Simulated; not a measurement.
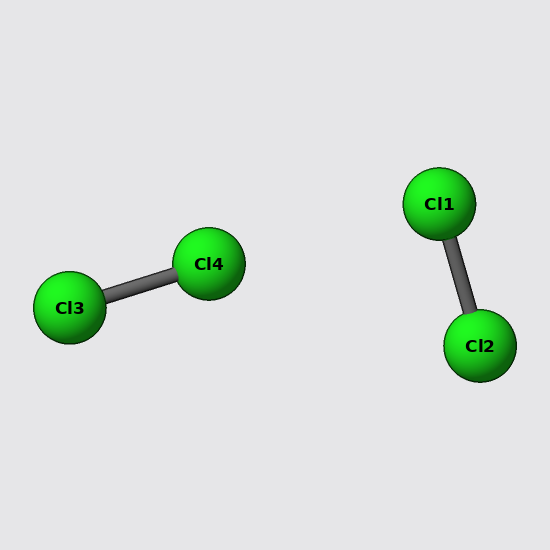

The questions are on Mulliken charges. The geometry was computed by an optimisation with PBE0-D4/def2-TZVP. Method: RKS PBE0-D4/def2-TZVP.

Give the Mulliken charges atom by atom.

| atom | value (e) |
| --- | --- |
| Cl1 | 0.00 |
| Cl2 | 0.01 |
| Cl3 | −0.02 |
| Cl4 | 0.00 |

Mulliken values depend strongly on the basis set and can even reverse the polarity of a bond.

Run time: the PBE0-D4/def2-TZVP vibrational analysis behind this (4 atoms in its input) took 27 s on 4 threads of Arm Neoverse V2. The host was shared, so the time is rough. The program was a development build.
